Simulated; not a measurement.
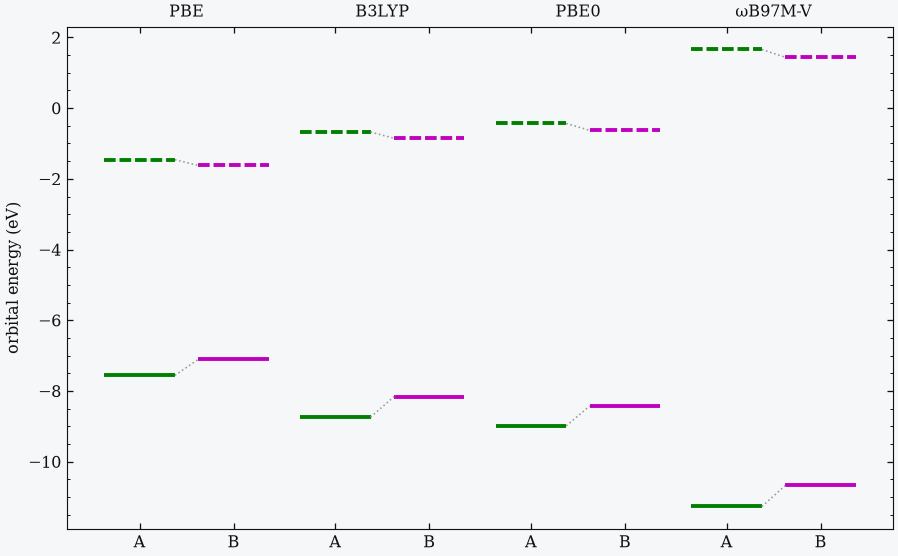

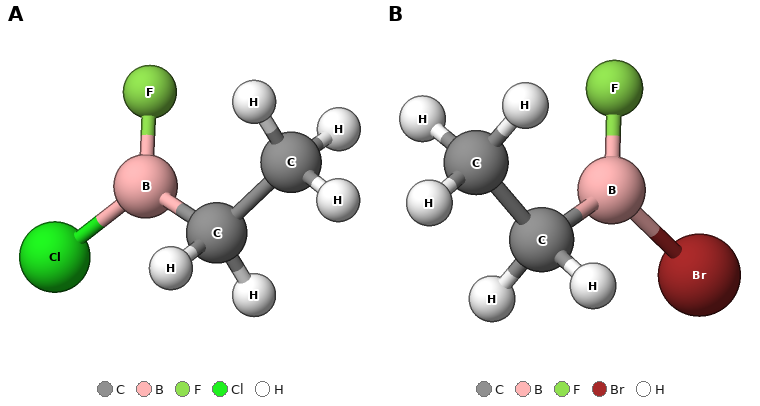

One change: A, C₂H₅BClF (SMILES CCB(F)Cl), becomes B, C₂H₅BBrF (SMILES CCB(F)Br). Cl on B is replaced by Br. HOMO (solid) and LUMO (dashed) computed in def2-TZVPP at PBE0-D4/def2-TZVP geometries, both minima by their frequencies, gas phase. Empty levels above zero depend strongly on the basis.

### What does the change do to HOMO and LUMO?

PBE: the HOMO rises by 0.45 eV, the LUMO falls by 0.16 eV, and the separation goes from 6.10 to 5.49 eV. B3LYP: the HOMO rises by 0.58 eV, the LUMO falls by 0.18 eV, and the separation goes from 8.07 to 7.31 eV. PBE0: the HOMO rises by 0.56 eV, the LUMO falls by 0.19 eV, and the separation goes from 8.55 to 7.80 eV. ωB97M-V: the HOMO rises by 0.60 eV, the LUMO falls by 0.22 eV, and the separation goes from 12.93 to 12.11 eV.

### Do the functionals agree on the effect?

They agree on the direction for both levels; the HOMO shift lies between 0.45 and 0.60 eV and the LUMO shift between −0.22 and −0.16 eV, while the separations themselves differ by up to 6.8 eV between functionals.

Known limits of this run: one conformer of each flexible molecule.
